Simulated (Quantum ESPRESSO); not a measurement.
## Sr$_{2}$Hg$_{2}$O: projected density-of-states run (part 1 of 3)

- system: Sr$_{2}$Hg$_{2}$O (I4/mmm, 5 atoms in the cell)
- method: Kohn-Sham DFT of a periodic cell, PBEsol with D3(BJ), GBRV 1.5 PBEsol, no spin polarisation (Quantum ESPRESSO 7.5)

The structure was made by swapping elements on the sites of another compound; it need not be a known phase.

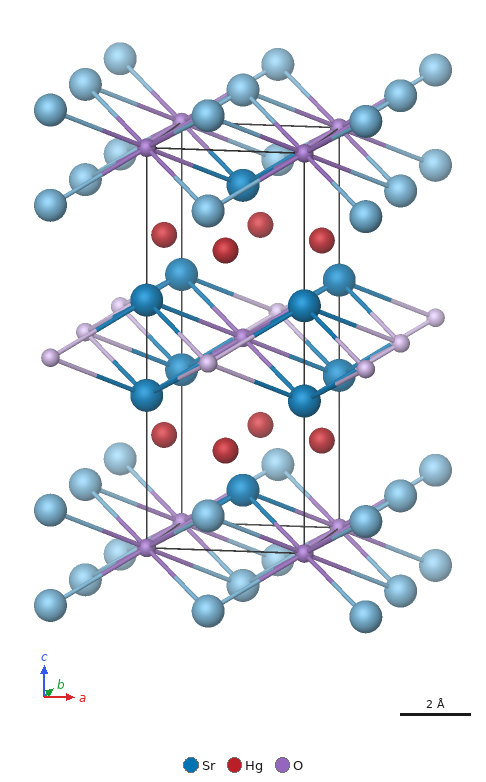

The structure (ball-and-stick view of the cell 2 times as large as that of the calculation, set on its symmetry axes, seen slightly off an axis; neighbours outside the cell are drawn fainter). An atom can appear more than once, as a periodic image.

Key numbers:

- outcome: converged
- space group (tolerance 0.01 Å): I4/mmm (139)
- electrons treated: 50
- free energy: −5268.3402 eV
- Fermi energy: 9.371 eV
- gap on the k-point mesh: none (metallic)
- pressure: 9.36 GPa
- largest force (length of the vector): 2.168 eV/Å
- hardware: 1 thread of AMD EPYC (Zen 4), 16 GiB of memory available, shared host
- wall time: 8.7 min
- peak memory: 0.53 GiB

Notes on the run: negative rho. Spin–orbit coupling is left out, which matters for Hg.

Input file:
```
&CONTROL
  calculation = 'scf'
  prefix = 'pwscf'
  outdir = './tmp'
  pseudo_dir = './pseudo'
  tprnfor = .true.
  tstress = .true.
  disk_io = 'low'
/
&SYSTEM
  ibrav = 0
  nat = 5
  ntyp = 3
  ecutwfc = 45
  ecutrho = 360
  nbnd = 34
  occupations = 'smearing'
  smearing = 'gaussian'
  degauss = 0.01469973
  vdw_corr = 'grimme-d3'
  dftd3_version = 4
/
&ELECTRONS
  conv_thr = 1d-09
  electron_maxstep = 120
  mixing_beta = 0.5
/
ATOMIC_SPECIES
Sr    87.6200 sr_pbesol_v1.uspp.F.UPF
Hg   200.5920 hg_pbesol_v1.uspp.F.UPF
O     15.9990 o_pbesol_v1.2.uspp.F.UPF
CELL_PARAMETERS angstrom
  -2.3137475100    2.3137475100    5.8116181500
   2.3137475100   -2.3137475100    5.8116181500
   2.3137475100    2.3137475100   -5.8116181500
ATOMIC_POSITIONS crystal
Sr     0.3810000100    0.3810000100    0.0000000000
Sr     0.6189999900    0.6189999900    0.0000000000
Hg     0.7500000000    0.2500000000    0.5000000000
Hg     0.2500000000    0.7500000000    0.5000000000
O      0.0000000000    0.0000000000    0.0000000000
K_POINTS automatic
8 8 8 0 0 0
```

File nscf.in:
```
&CONTROL
  calculation = 'nscf'
  prefix = 'pwscf'
  outdir = './tmp'
  pseudo_dir = './pseudo'
  disk_io = 'low'
/
&SYSTEM
  ibrav = 0
  nat = 5
  ntyp = 3
  ecutwfc = 45
  ecutrho = 360
  nbnd = 34
  occupations = 'tetrahedra_opt'
  vdw_corr = 'grimme-d3'
  dftd3_version = 4
/
&ELECTRONS
  conv_thr = 1d-08
  electron_maxstep = 120
  mixing_beta = 0.5
/
ATOMIC_SPECIES
Sr    87.6200 sr_pbesol_v1.uspp.F.UPF
Hg   200.5920 hg_pbesol_v1.uspp.F.UPF
O     15.9990 o_pbesol_v1.2.uspp.F.UPF
CELL_PARAMETERS angstrom
  -2.3137475100    2.3137475100    5.8116181500
   2.3137475100   -2.3137475100    5.8116181500
   2.3137475100    2.3137475100   -5.8116181500
ATOMIC_POSITIONS crystal
Sr     0.3810000100    0.3810000100    0.0000000000
Sr     0.6189999900    0.6189999900    0.0000000000
Hg     0.7500000000    0.2500000000    0.5000000000
Hg     0.2500000000    0.7500000000    0.5000000000
O      0.0000000000    0.0000000000    0.0000000000
K_POINTS automatic
12 12 12 0 0 0
```

File projwfc.in:
```
&PROJWFC
  prefix = 'pwscf'
  outdir = './tmp'
  filpdos = 'p'
  Emin = -6
  Emax = 19
  DeltaE = 0.05
/
```

Launched with:
```bash
OMP_NUM_THREADS=1 pw.x -in pw.in > pw.out
OMP_NUM_THREADS=1 pw.x -in nscf.in > nscf.out
OMP_NUM_THREADS=1 projwfc.x -in projwfc.in > projwfc.out
```

Output:
```
This program is part of the open-source Quantum ESPRESSO suite
     for quantum simulation of materials; please cite
         "P. Giannozzi et al., J. Phys.:Condens. Matter 21 395502 (2009);
         "P. Giannozzi et al., J. Phys.:Condens. Matter 29 465901 (2017);
         "P. Giannozzi et al., J. Chem. Phys. 152 154105 (2020);
          URL
     in publications or presentations arising from this work. More details at

     Message from routine setup:
     using ibrav=0 with symmetry is DISCOURAGED, use correct ibrav instead

     G-vector sticks info
     --------------------
     sticks:   dense  smooth     PW     G-vecs:    dense   smooth      PW
     Sum        3887    1933    653                96791    34183    6667

     Using Slab Decomposition

     bravais-lattice index     =            0
     lattice parameter (alat)  =      12.6035  a.u.
     unit-cell volume          =     839.8188 (a.u.)^3
     number of atoms/cell      =            5
     number of atomic types    =            3
     number of electrons       =        50.00
     number of Kohn-Sham states=           34
     kinetic-energy cutoff     =      45.0000  Ry
     charge density cutoff     =     360.0000  Ry
     scf convergence threshold =      1.0E-09
     mixing beta               =       0.5000
     number of iterations used =            8  plain     mixing
     Exchange-correlation= SLA  PW   PSX  PSC
                           (   1   4  10   8   0   0   0)

     celldm(1)=  12.603462  celldm(2)=   0.000000  celldm(3)=   0.000000
     celldm(4)=   0.000000  celldm(5)=   0.000000  celldm(6)=   0.000000

     crystal axes: (cart. coord. in units of alat)
               a(1) = (  -0.346917   0.346917   0.871377 )
               a(2) = (   0.346917  -0.346917   0.871377 )
               a(3) = (   0.346917   0.346917  -0.871377 )

     reciprocal axes: (cart. coord. in units 2 pi/alat)
               b(1) = ( -0.000000  1.441269  0.573804 )
               b(2) = (  1.441269 -0.000000  0.573804 )
               b(3) = (  1.441269  1.441269  0.000000 )

     PseudoPot. # 1 for Sr read from file:
     sr_pbesol_v1.uspp.F.UPF
     Pseudo is Ultrasoft + core correction, Zval = 10.0
     Generated by new atomic code, or converted to UPF format
     Using radial grid of  883 points,  6 beta functions with:
                l(1) =   0
                l(2) =   0
                l(3) =   1
                l(4) =   1
                l(5) =   2
                l(6) =   2
     Q(r) pseudized with  6 coefficients,  rinner =    1.400   1.400   1.400
                                                       1.400   1.400

     PseudoPot. # 2 for Hg read from file:
     hg_pbesol_v1.uspp.F.UPF
     Pseudo is Ultrasoft + core correction, Zval = 12.0
     Generated by new atomic code, or converted to UPF format
     Using radial grid of  985 points,  6 beta functions with:
                l(1) =   0
                l(2) =   0
                l(3) =   1
                l(4) =   1
                l(5) =   2
                l(6) =   2
     Q(r) pseudized with  8 coefficients,  rinner =    2.000   2.000   2.000
                                                       2.000   2.000

     PseudoPot. # 3 for O  read from file:
     o_pbesol_v1.2.uspp.F.UPF
     Pseudo is Ultrasoft + core correction, Zval =  6.0
     Generated by new atomic code, or converted to UPF format
     Using radial grid of  737 points,  5 beta functions with:
                l(1) =   0
                l(2) =   0
                l(3) =   1
                l(4) =   1
                l(5) =   2
     Q(r) pseudized with  8 coefficients,  rinner =    0.900   0.900   0.900
                                                       0.900   0.900

     atomic species   valence    mass     pseudopotential
     Sr               10.00    87.62000     Sr( 1.00)
     Hg               12.00   200.59200     Hg( 1.00)
     O                 6.00    15.99900     O ( 1.00)

     16 Sym. Ops., with inversion, found

   Cartesian axes

     site n.     atom                  positions (alat units)
         1        Sr     tau(   1) = (   0.0000000   0.0000000   0.6639893  )
         2        Sr     tau(   2) = (  -0.0000000  -0.0000000   1.0787647  )
         3        Hg     tau(   3) = (   0.0000000   0.3469165   0.4356885  )
         4        Hg     tau(   4) = (   0.3469165   0.0000000   0.4356885  )
         5        O      tau(   5) = (   0.0000000   0.0000000   0.0000000  )

     --------------------------------------------
     DFT-D3 Dispersion Correction (3-body terms):
     --------------------------------------------
       Reference C6 values for interpolation:

         atom   Coordination number   C6
         O          0.000            31.01
         O          0.993            25.63
         O          1.989            20.74
         Sr         0.000          6762.73
         Sr         0.980          4625.32
         Sr         1.914           983.49
         Hg         0.000           724.15
         Hg         1.990           597.72

       Values used:

         atom   Coordination number  R0_AB[au]  C6      C8
         Sr         9.450            4.230    983.49 221986.18
         Sr         9.450            4.230    983.49 221986.18
         Hg         7.572            3.175    597.72  60000.39
         Hg         7.572            3.175    597.72  60000.39
         O          0.897            2.345     25.79    520.42

         Molecular C6 ( Ry / a.u.^6 ) =     13356.80

     number of k points=    59  Gaussian smearing, width (Ry)=  0.0147
                       cart. coord. in units 2pi/alat
        k(    1) = (   0.0000000   0.0000000   0.0000000), wk =   0.0039062
        k(    2) = (   0.1801586   0.1801586   0.0000000), wk =   0.0156250
        k(    3) = (   0.3603172   0.3603172   0.0000000), wk =   0.0156250
        k(    4) = (   0.5404758   0.5404758   0.0000000), wk =   0.0156250
        k(    5) = (  -0.7206345  -0.7206345   0.0000000), wk =   0.0078125
        k(    6) = (   0.1801586  -0.0000000   0.0717256), wk =   0.0312500
        k(    7) = (   0.3603172   0.1801586   0.0717256), wk =   0.0625000
        k(    8) = (   0.5404758   0.3603172   0.0717256), wk =   0.0625000
        k(    9) = (   0.7206345   0.5404758   0.0717256), wk =   0.0625000
        k(   10) = (   0.3603172  -0.0000000   0.1434511), wk =   0.0312500
        k(   11) = (   0.5404758   0.1801586   0.1434511), wk =   0.0625000
        k(   12) = (   0.7206345   0.3603172   0.1434511), wk =   0.0625000
        k(   13) = (   0.9007931   0.5404758   0.1434511), wk =   0.0312500
        k(   14) = (   0.1801586  -0.1801586   0.1434511), wk =   0.0312500
        k(   15) = (   0.5404758  -0.0000000   0.2151767), wk =   0.0312500
        k(   16) = (   0.7206345   0.1801586   0.2151767), wk =   0.0625000
        k(   17) = (   0.9007931   0.3603172   0.2151767), wk =   0.0625000
        k(   18) = (   0.1801586  -0.3603172   0.2151767), wk =   0.0625000
        k(   19) = (  -0.7206345   0.0000000  -0.2869022), wk =   0.0156250
        k(   20) = (  -0.5404758   0.1801586  -0.2869022), wk =   0.0625000
        k(   21) = (  -0.3603172   0.3603172  -0.2869022), wk =   0.0312500
        k(   22) = (   0.3603172   0.3603172   0.1434511), wk =   0.0312500
        k(   23) = (   0.5404758   0.5404758   0.1434511), wk =   0.0312500
        k(   24) = (   0.7206345   0.7206345   0.1434511), wk =   0.0156250
        k(   25) = (   0.0000000   0.0000000   0.1434511), wk =   0.0078125
        k(   26) = (   0.5404758   0.3603172   0.2151767), wk =   0.0625000
        k(   27) = (   0.7206345   0.5404758   0.2151767), wk =   0.0625000
        k(   28) = (   0.0000000  -0.1801586   0.2151767), wk =   0.0312500
        k(   29) = (   0.7206345   0.3603172   0.2869022), wk =   0.0312500
        k(   30) = (   0.9007931   0.5404758   0.2869022), wk =   0.0312500
        k(   31) = (   0.0000000  -0.3603172   0.2869022), wk =   0.0312500
        k(   32) = (   0.1801586  -0.1801586   0.2869022), wk =   0.0312500
        k(   33) = (  -1.4412689  -0.5404758  -0.2151767), wk =   0.0312500
        k(   34) = (  -1.2611103  -0.3603172  -0.2151767), wk =   0.0625000
        k(   35) = (   0.0000000   0.7206345  -0.1434511), wk =   0.0312500
        k(   36) = (  -1.2611103  -0.5404758  -0.1434511), wk =   0.0625000
        k(   37) = (  -1.0809517  -0.3603172  -0.1434511), wk =   0.0312500
        k(   38) = (   0.0000000   0.5404758  -0.0717256), wk =   0.0312500
        k(   39) = (   0.1801586   0.7206345  -0.0717256), wk =   0.0625000
        k(   40) = (  -1.0809517  -0.5404758  -0.0717256), wk =   0.0625000
        k(   41) = (   0.0000000   0.3603172   0.0000000), wk =   0.0156250
        k(   42) = (   0.1801586   0.5404758   0.0000000), wk =   0.0312500
        k(   43) = (   0.3603172   0.7206345   0.0000000), wk =   0.0312500
        k(   44) = (  -0.9007931  -0.5404758   0.0000000), wk =   0.0156250
        k(   45) = (   0.7206345   0.7206345   0.2869022), wk =   0.0078125
        k(   46) = (   0.0000000   0.0000000   0.2869022), wk =   0.0078125
        k(   47) = (   0.0000000  -0.1801586   0.3586278), wk =   0.0312500
        k(   48) = (  -1.4412689  -0.3603172  -0.1434511), wk =   0.0312500
        k(   49) = (  -1.2611103  -0.1801586  -0.1434511), wk =   0.0312500
        k(   50) = (   0.0000000   0.9007931  -0.0717256), wk =   0.0312500
        k(   51) = (  -1.2611103  -0.3603172  -0.0717256), wk =   0.0625000
        k(   52) = (   0.0000000   0.7206345   0.0000000), wk =   0.0156250
        k(   53) = (   0.1801586   0.9007931   0.0000000), wk =   0.0312500
        k(   54) = (  -1.0809517  -0.3603172   0.0000000), wk =   0.0156250
        k(   55) = (   0.0000000   0.0000000   0.4303533), wk =   0.0078125
        k(   56) = (  -1.4412689  -0.1801586  -0.0717256), wk =   0.0312500
        k(   57) = (   0.0000000   1.0809517  -0.0000000), wk =   0.0156250
        k(   58) = (  -1.2611103  -0.1801586  -0.0000000), wk =   0.0156250
        k(   59) = (  -1.4412689  -1.4412689  -0.5738045), wk =   0.0039062

     Dense  grid:    96791 G-vectors     FFT dimensions: (  80,  80,  80)

     Smooth grid:    34183 G-vectors     FFT dimensions: (  54,  54,  54)

     Initial potential from superposition of free atoms

     starting charge      49.9384, renormalised to      50.0000

     negative rho (up, down):  1.265E-01 0.000E+00
     Starting wfcs are   48 randomized atomic wfcs

     Self-consistent Calculation

     iteration #  1     ecut=    45.00 Ry     beta= 0.50
     Davidson diagonalization with overlap
     ethr =  1.00E-02,  avg # of iterations =  2.0

     negative rho (up, down):  1.277E-01 0.000E+00

     total energy              =    -386.52485418 Ry
     estimated scf accuracy    <       1.38264121 Ry

     iteration #  2     ecut=    45.00 Ry     beta= 0.50
     Davidson diagonalization with overlap
     ethr =  2.77E-03,  avg # of iterations =  3.7

     negative rho (up, down):  1.278E-01 0.000E+00

     total energy              =    -385.98468823 Ry
     estimated scf accuracy    <      12.48282925 Ry

     iteration #  3     ecut=    45.00 Ry     beta= 0.50
     Davidson diagonalization with overlap
     ethr =  2.77E-03,  avg # of iterations =  3.4

     negative rho (up, down):  1.283E-01 0.000E+00

     total energy              =    -387.22524936 Ry
     estimated scf accuracy    <       0.24655131 Ry

     iteration #  4     ecut=    45.00 Ry     beta= 0.50
     Davidson diagonalization with overlap
     ethr =  4.93E-04,  avg # of iterations =  1.4

     negative rho (up, down):  1.291E-01 0.000E+00

     total energy              =    -387.20169054 Ry
     estimated scf accuracy    <       0.10089299 Ry

     iteration #  5     ecut=    45.00 Ry     beta= 0.50
     Davidson diagonalization with overlap
     ethr =  2.02E-04,  avg # of iterations =  1.9

     negative rho (up, down):  1.295E-01 0.000E+00

     total energy              =    -387.21562881 Ry
     estimated scf accuracy    <       0.00901325 Ry

     iteration #  6     ecut=    45.00 Ry     beta= 0.50
     Davidson diagonalization with overlap
     ethr =  1.80E-05,  avg # of iterations =  4.6

     negative rho (up, down):  1.295E-01 0.000E+00

     total energy              =    -387.21512839 Ry
     estimated scf accuracy    <       0.00475301 Ry

     iteration #  7     ecut=    45.00 Ry     beta= 0.50
     Davidson diagonalization with overlap
     ethr =  9.51E-06,  avg # of iterations =  2.2

     negative rho (up, down):  1.295E-01 0.000E+00

     total energy              =    -387.21573293 Ry
     estimated scf accuracy    <       0.00047379 Ry

     iteration #  8     ecut=    45.00 Ry     beta= 0.50
     Davidson diagonalization with overlap
     ethr =  9.48E-07,  avg # of iterations =  4.3

     negative rho (up, down):  1.295E-01 0.000E+00

     total energy              =    -387.21581865 Ry
     estimated scf accuracy    <       0.00041214 Ry

     iteration #  9     ecut=    45.00 Ry     beta= 0.50
     Davidson diagonalization with overlap
     ethr =  8.24E-07,  avg # of iterations =  1.5

     negative rho (up, down):  1.294E-01 0.000E+00

     total energy              =    -387.21586149 Ry
     estimated scf accuracy    <       0.00000379 Ry

     iteration # 10     ecut=    45.00 Ry     beta= 0.50
     Davidson diagonalization with overlap
     ethr =  7.58E-09,  avg # of iterations =  4.8

     negative rho (up, down):  1.294E-01 0.000E+00

     total energy              =    -387.21586377 Ry
     estimated scf accuracy    <       0.00000006 Ry

     iteration # 11     ecut=    45.00 Ry     beta= 0.50
     Davidson diagonalization with overlap
     ethr =  1.21E-10,  avg # of iterations =  4.5

     negative rho (up, down):  1.294E-01 0.000E+00

     total energy              =    -387.21586381 Ry
     estimated scf accuracy    <       0.00000002 Ry

     iteration # 12     ecut=    45.00 Ry     beta= 0.50
     Davidson diagonalization with overlap
     ethr =  4.01E-11,  avg # of iterations =  2.0

     negative rho (up, down):  1.294E-01 0.000E+00
```
